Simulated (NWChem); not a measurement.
# Single-point calculation, with input and output: SiH$_{3}$Cl

System: SiH$_{3}$Cl, multiplicity 3.
Method: MP2/aug-cc-pVDZ, UHF (NWChem 7.3.0).

The geometry is that of the parent species in another charge or spin state. The geometry comes from this level: PBE0-D4/def2-TZVP.

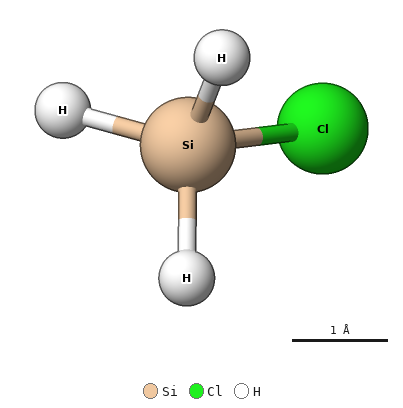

*The input geometry (ball-and-stick view, seen at a tilt).*

Bond lengths as drawn: Cl–Si 2.05 Å and H–Si 1.48 Å.

## Summary

| quantity | value |
| --- | --- |
| outcome | converged |
| total energy | −750.199010 hartree |
| SCF energy | −749.949994 hartree |
| correlation energy | −0.249016 hartree |
| basis functions | 81 |
| ⟨S²⟩ | 2.013 |
| hardware | 1 thread of Intel Xeon (Sapphire Rapids), 16 GiB of memory available, shared host |
| wall time | 3.2 min |
| peak memory | 0.16 GiB |

## The input
```
start struct
memory total 2200 mb

geometry units angstrom noautosym nocenter noautoz
   Si    -0.112000     0.018600    -0.030900
   Cl     1.838300    -0.513500     0.329900
   H     -0.950900    -0.488300     1.079100
   H     -0.534700    -0.585700    -1.314900
   H     -0.190800     1.495400    -0.104700
end

basis "ao basis" spherical bse
   * library aug-cc-pVDZ
end

scf
   nopen 2
   uhf
   thresh 1e-08
   maxiter 80
   print low
end

mp2
   freeze core 10
   tight
end

task mp2 energy
```

Launch command:
```bash
nwchem struct.nw > struct.out
```

## What the program printed
```
Northwest Computational Chemistry Package (NWChem) 7.3.0
             --------------------------------------------------------

           Job information
           ---------------

    nwchem branch   = 7.3.0
    use scalapack   = T
    input           = struct.nw
    prefix          = struct.
    data base       = ./struct.db
    status          = startup
    nproc           =        1

           Memory information
           ------------------

    heap     =     72089594 doubles =      550.0 Mbytes
    stack    =     72089599 doubles =      550.0 Mbytes
    global   =    144179200 doubles =     1100.0 Mbytes (distinct from heap & stack)
    total    =    288358393 doubles =     2200.0 Mbytes
    verify   = yes
    hardfail = no

           Directory information
           ---------------------

  0 permanent = .
  0 scratch   = .

                                NWChem Input Module
                                -------------------

 Scaling coordinates for geometry "geometry" by  1.889725989
 (inverse scale =  0.529177249)

                             Geometry "geometry" -> ""
                             -------------------------

 Output coordinates in angstroms (scale by  1.889725989 to convert to a.u.)

  No.       Tag          Charge          X              Y              Z
 ---- ---------------- ---------- -------------- -------------- --------------
    1 Si                  14.0000    -0.11200000     0.01860000    -0.03090000
    2 Cl                  17.0000     1.83830000    -0.51350000     0.32990000
    3 H                    1.0000    -0.95090000    -0.48830000     1.07910000
    4 H                    1.0000    -0.53470000    -0.58570000    -1.31490000
    5 H                    1.0000    -0.19080000     1.49540000    -0.10470000

      Atomic Mass
      -----------

      Si                27.976930
      Cl                34.968850
      H                  1.007825

 Effective nuclear repulsion energy (a.u.)      86.3372244702

            Nuclear Dipole moment (a.u.)
            ----------------------------
        X                 Y               Z
 ---------------- ---------------- ----------------
    52.9249888444   -15.2079478383     9.1372031000

            XYZ format geometry
            -------------------
     5
 geometry
 Si                   -0.11200000     0.01860000    -0.03090000
 Cl                    1.83830000    -0.51350000     0.32990000
 H                    -0.95090000    -0.48830000     1.07910000
 H                    -0.53470000    -0.58570000    -1.31490000
 H                    -0.19080000     1.49540000    -0.10470000

 ==============================================================================
                                internuclear distances
 ------------------------------------------------------------------------------
       center one      |      center two      | atomic units |  angstroms
 ------------------------------------------------------------------------------
    2 Cl               |   1 Si               |     3.88061  |     2.05353
    3 H                |   1 Si               |     2.79833  |     1.48081
    4 H                |   1 Si               |     2.79814  |     1.48071
    5 H                |   1 Si               |     2.79819  |     1.48074
 ------------------------------------------------------------------------------
                         number of included internuclear distances:          4
 ==============================================================================

 ==============================================================================
                                 internuclear angles
 ------------------------------------------------------------------------------
        center 1       |       center 2       |       center 3       |  degrees
 ------------------------------------------------------------------------------
    2 Cl               |   1 Si               |   3 H                |   108.52
    2 Cl               |   1 Si               |   4 H                |   108.53
    2 Cl               |   1 Si               |   5 H                |   108.53
    3 H                |   1 Si               |   4 H                |   110.40
    3 H                |   1 Si               |   5 H                |   110.40
    4 H                |   1 Si               |   5 H                |   110.40
 ------------------------------------------------------------------------------
                            number of included internuclear angles:          6
 ==============================================================================

 Summary of "ao basis" -> "" (spherical)
 ------------------------------------------------------------------------------
       Tag                 Description            Shells   Functions and Types
 ---------------- ------------------------------  ------  ---------------------
 *                        aug-cc-pVDZ                 on all atoms

                      Basis "ao basis" -> "ao basis" (spherical)
                      -----
  [basis functions not shown]

 Summary of "ao basis" -> "ao basis" (spherical)
 ------------------------------------------------------------------------------
       Tag                 Description            Shells   Functions and Types
 ---------------- ------------------------------  ------  ---------------------
 Si                       aug-cc-pVDZ               11       27   5s4p2d
 Cl                       aug-cc-pVDZ               11       27   5s4p2d
 H                        aug-cc-pVDZ                5        9   3s2p

                                 NWChem SCF Module
                                 -----------------

  ao basis        = "ao basis"
  functions       =    81
  atoms           =     5
  alpha electrons =    18
  beta  electrons =    16
  charge          =   0.00
  wavefunction    = UHF
  input vectors   = atomic
  output vectors  = ./struct.movecs
  use symmetry    = F
  symmetry adapt  = F

 Forming initial guess at       0.0s

 Starting SCF solution at       1.2s

  ga_iter_lsolve: convergence stagnant ... aborting solve

       Final UHF  results
       ------------------

         Total SCF energy =   -749.949993553342
      One electron energy =  -1207.440906390435
      Two electron energy =    371.153688366844
 Nuclear repulsion energy =     86.337224470250

                       Sz =      1.0000
                 Sz(Sz+1) =      2.0000
                      S^2 =      2.0125

        Time for solution =    182.9s

                   NWChem MP2 Semi-direct Energy/Gradient Module
                   ---------------------------------------------

  Basis functions       =     81
  Molecular orbitals    =     81
  Frozen core           =     10
  Frozen virtuals       =      0
  Active alpha occupied =      8
  Active beta occupied  =      6
  Active alpha virtual  =     63
  Active beta virtual   =     65
  Use MO symmetry       = F
  Use skeleton AO sym   = F

  AO/Fock/Back tols     =   1.0D-11  1.0D-11  1.0D-11

 GA uses MA = F    GA memory limited = T

 Available:
  local mem=  1.26D+08
 global mem=  1.44D+08
 local disk=  0.00D+00
   1 passes of   8:        3145728                      26236                   5702164.
   1 passes of   8: M    126152960           G      144166078           F     123007232.

 Semi-direct pass number   1 of   1  for UHF alpha       at      184.1s
 Done moints_semi at      188.1s
 Done maket at      188.2s
 Done multipass loop at      188.2s

 GA uses MA = F    GA memory limited = T

 Available:
  local mem=  1.26D+08
 global mem=  1.44D+08
 local disk=  0.00D+00
   1 passes of   6:        3145728                      23329                   4414944.
   1 passes of   6: M    126152960           G      144166078           F     123007232.

 Semi-direct pass number   1 of   1  for UHF beta        at      188.2s
 Done moints_semi at      192.1s
 Done maket at      192.2s
 Done multipass loop at      192.2s

          -------------------------------------------
          SCF energy                -749.949993553342
          Correlation energy          -0.249016498236
          Singlet pairs                0.000000000000
          Triplet pairs                0.000000000000
          Total MP2 energy          -750.199010051578
          -------------------------------------------

          ---------------------------------------------------
                    Spin Component Scaled (SCS) MP2
          Same spin pairs                     -0.056706057707
          Same spin scaling factor             0.333333333333
          Opposite spin pairs                 -0.192310440529
          Opposite spin scaling fact.          1.200000000000
          SCS-MP2 correlation energy          -0.249674547871
          Total SCS-MP2 energy              -750.199668101213
          ---------------------------------------------------

 -----------------------
 Task  times  cpu:      192.2s     wall:      192.2s
 Total times  cpu:      192.2s     wall:      192.2s
```
